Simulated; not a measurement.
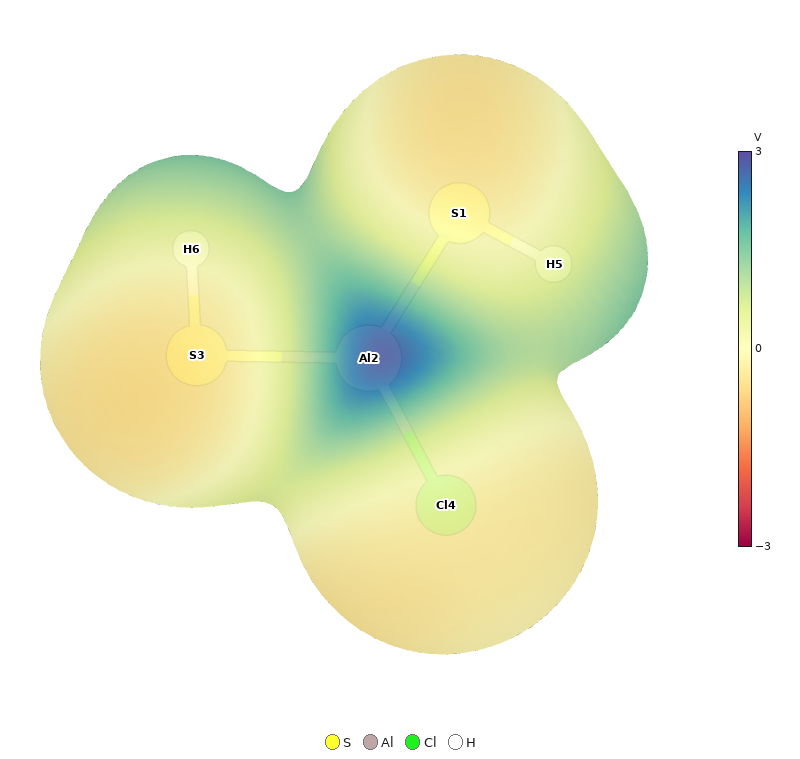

*AlClH$_{2}$S$_{2}$ (SMILES [SH][Al]([SH])[Cl]). The molecular electrostatic potential painted on the density surface at 0.002 e/bohr³, seen across its widest extent; the colour scale runs from red (negative) to blue (positive).*

Method: RKS B3LYP-D4/def2-SVP.

```xyz
6

S     0.1737    1.3647   -1.1924
Al   -0.2220   -0.3715    0.0683
S     0.9173   -0.7257    1.8902
Cl   -1.7215   -1.7515   -0.4532
H    -0.7839    1.0355   -2.0918
H     1.6786    0.3844    1.7325
```

Where is the surface potential most negative and most positive?

The most negative region (about −0.6 V) lies over S3, the most positive (about +2.6 V) over Al2.

Cost: the B3LYP-D4/def2-SVP relaxation behind this (6 atoms in its input) took 53 s on one thread of Arm Neoverse V1. The host was shared, so the time is rough. The program was a development build.
